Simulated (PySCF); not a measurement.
Geometry relaxation of C3H3F2NSi

C3H3F2NSi, computed with PBE0-D3(BJ)/def2-SVP geometry optimisation, gas phase (PySCF 2.14.0).

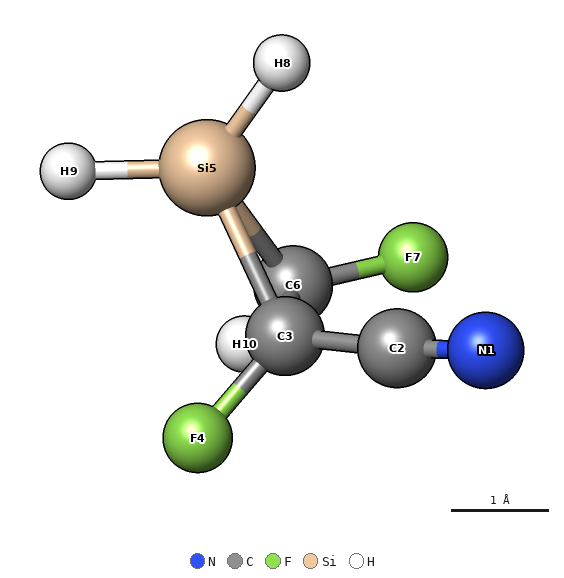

**Figure 1.** The starting structure (ball-and-stick view, seen at a tilt; atoms are numbered from 1 in the order of the input). Bond lengths as drawn: C–C 1.41 to 1.53 Å, C–F 1.36 to 1.40 Å, C–H 1.07 Å, C–N 1.13 Å, C–Si 1.90 to 1.95 Å and H–Si 1.44 Å.

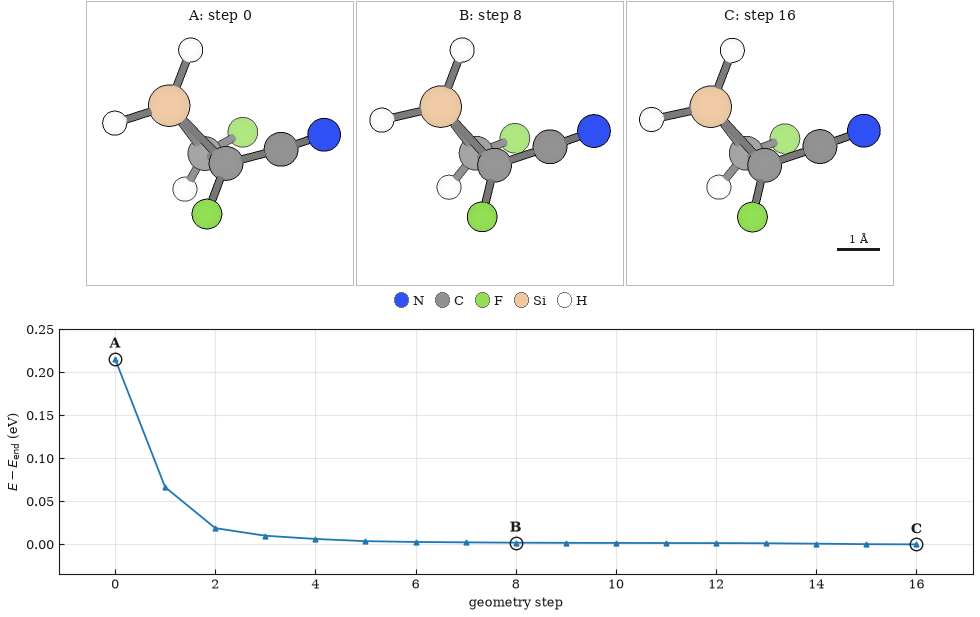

**Figure 2.** Frames of the relaxation (ball-and-stick view, seen at a tilt) above the curves, on which the letters mark them (steps are counted from 0).

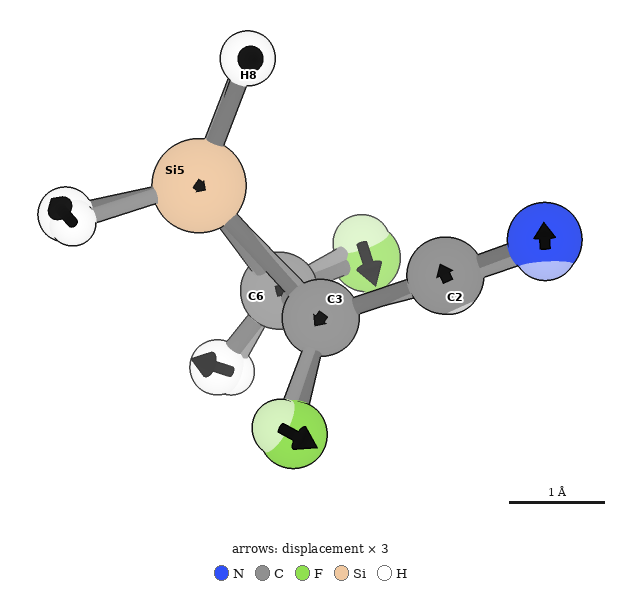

**Figure 3.** Start (faint) and end (solid) with the displacements as black arrows, magnified 3 times (ball-and-stick view, seen at a tilt). The two geometries are laid on each other by the best rigid fit. Over 16 geometry steps the energy falls by 0.216 eV. The largest force component goes from 3 to 0.022 eV/Å. The largest moves after the best rigid fit, 0.20 Å, are those of H8 and H9. Largest moves by element: H 0.20 Å, F 0.17 Å, N 0.10 Å, C 0.07 Å, Si 0.05 Å. Distances before and after: Si5–H8 1.435 → 1.479 Å, C3–F4 1.402 → 1.361 Å, C3–Si5 1.952 → 1.918 Å, C2–C3 1.408 → 1.442 Å. Among the angles that change: Si5–C6–H10 123.3° → 112.3°, F4–C3–Si5 114.9° → 123.8°, Si5–C6–F7 119.6° → 127.5°. (Atoms are counted from 1 in the order of the input.)

These pictures come from the run below.

### Input
```
{"job": {"xc": "PBE0", "basis": "def2-SVP", "d3": "d3bj", "grid": 1, "shake": 0.01, "kind": "geom"}, "charge": 0, "multiplicity": 1}
N     -2.018320     0.850410     1.794310
C     -1.191780     0.813170     1.024770
C     -0.114840     0.692810     0.125450
F      0.468290     1.907710    -0.261580
Si     1.125490    -0.808850     0.259260
C     -0.178890    -0.311420    -1.027560
F     -1.331300    -1.020450    -1.121330
H      0.735650    -1.794230     1.226990
H      2.489180    -0.456520    -0.055630
H      0.066950     0.106440    -1.985740
```

The first line tells a small driver script what to run in PySCF; the rest is the geometry in Å.

Command:
```bash
OMP_NUM_THREADS=1 python <driver script> task.json out
```

### The program's output
```
step   0  E = -659.06942343  max force = 0.058981
step   1  E = -659.07490793  max force = 0.013679
step   2  E = -659.07665880  max force = 0.004141
step   3  E = -659.07698408  max force = 0.002559
step   4  E = -659.07712249  max force = 0.002673
step   5  E = -659.07721571  max force = 0.002491
step   6  E = -659.07725066  max force = 0.001318
step   7  E = -659.07726773  max force = 0.000709
step   8  E = -659.07728147  max force = 0.001012
step   9  E = -659.07728900  max force = 0.001209
step  10  E = -659.07729270  max force = 0.000750
step  11  E = -659.07729587  max force = 0.000559
step  12  E = -659.07729940  max force = 0.000668
step  13  E = -659.07730651  max force = 0.001052
step  14  E = -659.07732366  max force = 0.001030
step  15  E = -659.07734459  max force = 0.000590
step  16  E = -659.07735363  max force = 0.000436
optimisation converged
```

### Trajectory as extended XYZ (Å, eV, eV/Å), 17 frames, from step=0 to step=16
```
10
Properties=species:S:1:pos:R:3:forces:R:3 step=0 energy=-17934.19249
N    -2.0183    0.8504    1.7943   -3.0329   0.2104   2.7168
C    -1.1918    0.8132    1.0248    2.2495  -0.1913  -2.1180
C    -0.1148    0.6928    0.1255    1.9042   0.5198  -1.0655
F     0.4683    1.9077   -0.2616   -0.6128  -0.9147   0.3135
Si    1.1255   -0.8088    0.2593   -1.0240   1.1004  -0.7917
C    -0.1789   -0.3114   -1.0276   -0.5492  -0.5330   0.9274
F    -1.3313   -1.0205   -1.1213   -0.1206  -0.0940   0.1257
H     0.7357   -1.7942    1.2270   -0.1242  -0.6737   0.5879
H     2.4892   -0.4565   -0.0556    0.7418   0.0567  -0.0429
H     0.0669    0.1064   -1.9857    0.5683   0.5195  -0.6531
10
Properties=species:S:1:pos:R:3:forces:R:3 step=1 energy=-17934.34174
N    -2.1150    0.7093    1.7827    0.0983  -0.0272  -0.1814
C    -1.2879    0.6864    0.9700   -0.0009  -0.1709   0.2946
C    -0.2130    0.6951    0.0040   -0.6446  -0.4197  -0.0757
F    -0.1424    1.8793   -0.6335    0.4038   0.7034  -0.1951
Si    1.2692   -0.4682    0.3130   -0.2695  -0.3119  -0.0052
C    -0.1244   -0.4987   -0.9553    0.0981  -0.0525   0.0771
F    -1.1332   -1.4040   -0.9364    0.1810   0.0852  -0.0122
H     1.0396   -1.4163    1.4299    0.1012   0.1721   0.1061
H     2.6454   -0.0663   -0.0254    0.1044   0.0441  -0.1146
H     0.1113   -0.1359   -1.9701   -0.0718  -0.0225   0.1063
10
Properties=species:S:1:pos:R:3:forces:R:3 step=2 energy=-17934.38938
N    -2.1203    0.6817    1.7808   -0.0261  -0.0331  -0.0144
C    -1.2942    0.6734    0.9688    0.1403  -0.0055  -0.0834
C    -0.2293    0.6944   -0.0083   -0.2129   0.0097  -0.0179
F    -0.0874    1.9094   -0.6102    0.0695  -0.0573   0.0474
Si    1.2465   -0.4825    0.3101    0.0341  -0.0932   0.0571
C    -0.1303   -0.5004   -0.9648   -0.0052   0.0432   0.1067
F    -1.1320   -1.4083   -0.9519   -0.0132   0.0499  -0.0369
H     1.0620   -1.3640    1.4854    0.0125   0.0634   0.0299
H     2.6239   -0.0827   -0.0553   -0.0268   0.0343  -0.0799
H     0.1109   -0.1403   -1.9756    0.0278  -0.0114  -0.0086
10
Properties=species:S:1:pos:R:3:forces:R:3 step=3 energy=-17934.39823
N    -2.1319    0.6603    1.7663   -0.0328  -0.0237   0.0155
C    -1.2974    0.6639    0.9629    0.0556   0.0212  -0.0454
C    -0.2323    0.6887   -0.0075    0.0605   0.0623  -0.0564
F    -0.0625    1.9064   -0.5978   -0.0329  -0.0422   0.0275
Si    1.2425   -0.4891    0.3145    0.0494  -0.0696   0.0981
C    -0.1333   -0.5041   -0.9605   -0.1316   0.0627   0.0227
F    -1.1568   -1.3857   -0.9717   -0.0033  -0.0442   0.0006
H     1.0865   -1.3250    1.5250   -0.0056   0.0015   0.0084
H     2.6118   -0.0881   -0.0836   -0.0460   0.0264  -0.0657
H     0.1229   -0.1466   -1.9685    0.0868   0.0057  -0.0053
10
Properties=species:S:1:pos:R:3:forces:R:3 step=4 energy=-17934.40200
N    -2.1420    0.6511    1.7529   -0.0099  -0.0112   0.0104
C    -1.2999    0.6647    0.9574   -0.0312   0.0217   0.0214
C    -0.2323    0.6901   -0.0066    0.1375   0.0401  -0.0826
F    -0.0505    1.9067   -0.5938   -0.0563  -0.0128   0.0161
Si    1.2370   -0.4951    0.3213    0.0585  -0.0268   0.0754
C    -0.1375   -0.5032   -0.9557   -0.1003  -0.0104   0.0178
F    -1.1661   -1.3791   -0.9763   -0.0007   0.0001  -0.0184
H     1.1044   -1.3094    1.5491   -0.0236  -0.0123  -0.0063
H     2.5958   -0.0938   -0.1089   -0.0268   0.0238  -0.0407
H     0.1406   -0.1515   -1.9607    0.0529  -0.0123   0.0069
10
Properties=species:S:1:pos:R:3:forces:R:3 step=5 energy=-17934.40453
N    -2.1488    0.6468    1.7429    0.0160   0.0044  -0.0030
C    -1.3011    0.6688    0.9532   -0.0526   0.0041   0.0461
C    -0.2298    0.6920   -0.0070    0.1281   0.0008  -0.0911
F    -0.0452    1.9061   -0.5968   -0.0531   0.0103   0.0118
Si    1.2343   -0.4989    0.3306    0.0037  -0.0034   0.0414
C    -0.1406   -0.5067   -0.9480   -0.0672  -0.0179   0.0100
F    -1.1800   -1.3690   -0.9845    0.0206   0.0142  -0.0084
H     1.1144   -1.2968    1.5703   -0.0123  -0.0080  -0.0048
H     2.5813   -0.0960   -0.1328   -0.0041   0.0040  -0.0111
H     0.1651   -0.1658   -1.9492    0.0208  -0.0085   0.0091
10
Properties=species:S:1:pos:R:3:forces:R:3 step=6 energy=-17934.40548
N    -2.1457    0.6508    1.7421    0.0159   0.0120  -0.0033
C    -1.2990    0.6741    0.9513   -0.0247  -0.0160   0.0268
C    -0.2275    0.6937   -0.0109    0.0563  -0.0066  -0.0678
F    -0.0483    1.9059   -0.6052   -0.0285   0.0178   0.0092
Si    1.2316   -0.5002    0.3372   -0.0158   0.0063   0.0082
C    -0.1420   -0.5100   -0.9442   -0.0204  -0.0122   0.0210
F    -1.1862   -1.3651   -0.9882    0.0088   0.0097  -0.0060
H     1.1120   -1.2899    1.5821   -0.0014   0.0023   0.0010
H     2.5739   -0.1004   -0.1420    0.0092  -0.0103   0.0064
H     0.1808   -0.1783   -1.9432    0.0006  -0.0030   0.0045
10
Properties=species:S:1:pos:R:3:forces:R:3 step=7 energy=-17934.40595
N    -2.1368    0.6587    1.7450    0.0062   0.0134  -0.0001
C    -1.2947    0.6793    0.9495    0.0077  -0.0258   0.0025
C    -0.2258    0.6952   -0.0177   -0.0037   0.0035  -0.0364
F    -0.0538    1.9058   -0.6168   -0.0077   0.0103   0.0055
Si    1.2286   -0.5004    0.3424   -0.0218   0.0068  -0.0149
C    -0.1431   -0.5142   -0.9422    0.0090   0.0024   0.0256
F    -1.1912   -1.3632   -0.9904   -0.0040  -0.0020  -0.0030
H     1.1038   -1.2799    1.5932    0.0071   0.0091   0.0064
H     2.5711   -0.1093   -0.1439    0.0131  -0.0186   0.0141
H     0.1915   -0.1913   -1.9402   -0.0057   0.0010   0.0003
10
Properties=species:S:1:pos:R:3:forces:R:3 step=8 energy=-17934.40632
N    -2.1212    0.6731    1.7498   -0.0066   0.0108   0.0025
C    -1.2872    0.6872    0.9458    0.0348  -0.0247  -0.0187
C    -0.2239    0.6975   -0.0296   -0.0521   0.0193   0.0029
F    -0.0609    1.9054   -0.6360    0.0116  -0.0038  -0.0004
Si    1.2237   -0.5005    0.3490   -0.0187   0.0053  -0.0340
C    -0.1449   -0.5208   -0.9397    0.0280   0.0128   0.0245
F    -1.1991   -1.3614   -0.9913   -0.0149  -0.0134  -0.0010
H     1.0901   -1.2596    1.6113    0.0123   0.0122   0.0098
H     2.5700   -0.1294   -0.1430    0.0125  -0.0215   0.0170
H     0.2031   -0.2109   -1.9373   -0.0070   0.0030  -0.0026
10
Properties=species:S:1:pos:R:3:forces:R:3 step=9 energy=-17934.40653
N    -2.1045    0.6926    1.7527   -0.0135   0.0051   0.0013
C    -1.2783    0.6974    0.9405    0.0391  -0.0094  -0.0232
C    -0.2221    0.7003   -0.0434   -0.0622   0.0256   0.0315
F    -0.0656    1.9039   -0.6593    0.0206  -0.0154  -0.0065
Si    1.2179   -0.5012    0.3554   -0.0088   0.0037  -0.0371
C    -0.1478   -0.5285   -0.9364    0.0251   0.0107   0.0153
F    -1.2091   -1.3599   -0.9893   -0.0147  -0.0161   0.0007
H     1.0761   -1.2322    1.6333    0.0106   0.0092   0.0087
H     2.5705   -0.1580   -0.1401    0.0076  -0.0161   0.0128
H     0.2124   -0.2337   -1.9344   -0.0038   0.0026  -0.0036
10
Properties=species:S:1:pos:R:3:forces:R:3 step=10 energy=-17934.40663
N    -2.0939    0.7129    1.7510   -0.0106  -0.0002  -0.0024
C    -1.2716    0.7083    0.9349    0.0222   0.0103  -0.0121
C    -0.2201    0.7028   -0.0538   -0.0386   0.0153   0.0378
F    -0.0645    1.9009   -0.6795    0.0180  -0.0166  -0.0105
Si    1.2135   -0.5027    0.3599    0.0020   0.0026  -0.0236
C    -0.1510   -0.5353   -0.9325    0.0083  -0.0007   0.0017
F    -1.2183   -1.3597   -0.9837   -0.0055  -0.0088   0.0025
H     1.0675   -1.2084    1.6515    0.0033   0.0031   0.0045
H     2.5720   -0.1854   -0.1372    0.0011  -0.0055   0.0040
H     0.2161   -0.2529   -1.9316   -0.0004   0.0005  -0.0020
10
Properties=species:S:1:pos:R:3:forces:R:3 step=11 energy=-17934.40672
N    -2.0890    0.7358    1.7453   -0.0024  -0.0030  -0.0049
C    -1.2665    0.7214    0.9293   -0.0010   0.0253   0.0016
C    -0.2175    0.7048   -0.0611   -0.0055  -0.0051   0.0288
F    -0.0577    1.8962   -0.6976    0.0105  -0.0089  -0.0121
Si    1.2103   -0.5053    0.3631    0.0096   0.0008  -0.0027
C    -0.1547   -0.5419   -0.9275   -0.0080  -0.0118  -0.0116
F    -1.2270   -1.3606   -0.9745    0.0054   0.0024   0.0050
H     1.0628   -1.1904    1.6657   -0.0048  -0.0026   0.0000
H     2.5732   -0.2094   -0.1354   -0.0042   0.0052  -0.0051
H     0.2157   -0.2699   -1.9286    0.0005  -0.0022   0.0011
10
Properties=species:S:1:pos:R:3:forces:R:3 step=12 energy=-17934.40681
N    -2.0845    0.7721    1.7348    0.0082  -0.0035  -0.0048
C    -1.2601    0.7430    0.9212   -0.0253   0.0344   0.0119
C    -0.2126    0.7067   -0.0694    0.0276  -0.0292   0.0134
F    -0.0435    1.8872   -0.7226    0.0015   0.0036  -0.0112
Si    1.2066   -0.5100    0.3677    0.0145  -0.0023   0.0223
C    -0.1605   -0.5518   -0.9195   -0.0183  -0.0188  -0.0241
F    -1.2393   -1.3627   -0.9581    0.0134   0.0132   0.0082
H     1.0575   -1.1711    1.6826   -0.0121  -0.0071  -0.0044
H     2.5734   -0.2389   -0.1342   -0.0084   0.0151  -0.0140
H     0.2126   -0.2940   -1.9235   -0.0010  -0.0054   0.0028
10
Properties=species:S:1:pos:R:3:forces:R:3 step=13 energy=-17934.40700
N    -2.0779    0.8312    1.7179    0.0178  -0.0009  -0.0006
C    -1.2502    0.7784    0.9087   -0.0452   0.0328   0.0144
C    -0.2040    0.7083   -0.0806    0.0541  -0.0519  -0.0051
F    -0.0186    1.8714   -0.7594   -0.0075   0.0203  -0.0060
Si    1.2016   -0.5181    0.3745    0.0152  -0.0060   0.0466
C    -0.1697   -0.5673   -0.9067   -0.0164  -0.0179  -0.0346
F    -1.2579   -1.3661   -0.9301    0.0152   0.0207   0.0113
H     1.0496   -1.1492    1.7039   -0.0163  -0.0096  -0.0083
H     2.5717   -0.2772   -0.1338   -0.0111   0.0218  -0.0212
H     0.2050   -0.3307   -1.9155   -0.0057  -0.0092   0.0035
10
Properties=species:S:1:pos:R:3:forces:R:3 step=14 energy=-17934.40747
N    -2.0732    0.8811    1.7042    0.0200   0.0044   0.0040
C    -1.2428    0.8081    0.8994   -0.0439   0.0134   0.0080
C    -0.1961    0.7080   -0.0866    0.0530  -0.0478  -0.0174
F     0.0054    1.8575   -0.7843   -0.0105   0.0261   0.0007
Si    1.1988   -0.5261    0.3789    0.0086  -0.0068   0.0511
C    -0.1774   -0.5792   -0.8967   -0.0017  -0.0072  -0.0323
F    -1.2719   -1.3690   -0.9038    0.0055   0.0178   0.0115
H     1.0440   -1.1435    1.7144   -0.0126  -0.0080  -0.0077
H     2.5687   -0.2987   -0.1362   -0.0091   0.0185  -0.0196
H     0.1940   -0.3577   -1.9102   -0.0093  -0.0103   0.0018
10
Properties=species:S:1:pos:R:3:forces:R:3 step=15 energy=-17934.40804
N    -2.0680    0.9143    1.6986    0.0125   0.0092   0.0070
C    -1.2378    0.8272    0.8951   -0.0202  -0.0145  -0.0031
C    -0.1899    0.7065   -0.0879    0.0225  -0.0150  -0.0169
F     0.0235    1.8491   -0.7947   -0.0050   0.0130   0.0055
Si    1.1980   -0.5328    0.3802   -0.0030  -0.0040   0.0303
C    -0.1827   -0.5858   -0.8916    0.0194   0.0091  -0.0183
F    -1.2808   -1.3698   -0.8840   -0.0105   0.0063   0.0088
H     1.0407   -1.1524    1.7142   -0.0021  -0.0024  -0.0033
H     2.5646   -0.3027   -0.1419   -0.0034   0.0062  -0.0090
H     0.1821   -0.3730   -1.9091   -0.0101  -0.0079  -0.0010
10
Properties=species:S:1:pos:R:3:forces:R:3 step=16 energy=-17934.40829
N    -2.0592    0.9312    1.7001    0.0036   0.0085   0.0059
C    -1.2329    0.8357    0.8935   -0.0008  -0.0213  -0.0077
C    -0.1863    0.7060   -0.0904   -0.0019   0.0111  -0.0057
F     0.0308    1.8463   -0.8004    0.0014  -0.0012   0.0065
Si    1.1966   -0.5366    0.3810   -0.0065  -0.0009   0.0081
C    -0.1862   -0.5888   -0.8898    0.0224   0.0121  -0.0078
F    -1.2880   -1.3674   -0.8741   -0.0144  -0.0023   0.0054
H     1.0378   -1.1553    1.7150    0.0033   0.0005  -0.0002
H     2.5613   -0.3074   -0.1464    0.0001  -0.0019  -0.0021
H     0.1759   -0.3830   -1.9096   -0.0073  -0.0045  -0.0023
```

### Key numbers

- outcome: converged
- total energy: −659.077354 hartree
- dipole moment: 4.69 D
- point group: C1
- hardware: 1 CPU thread, shared host
- wall time: 84 s
- peak memory: 0.51 GiB

Hardware used: one thread of Arm Neoverse V2. The machine was shared with other jobs.
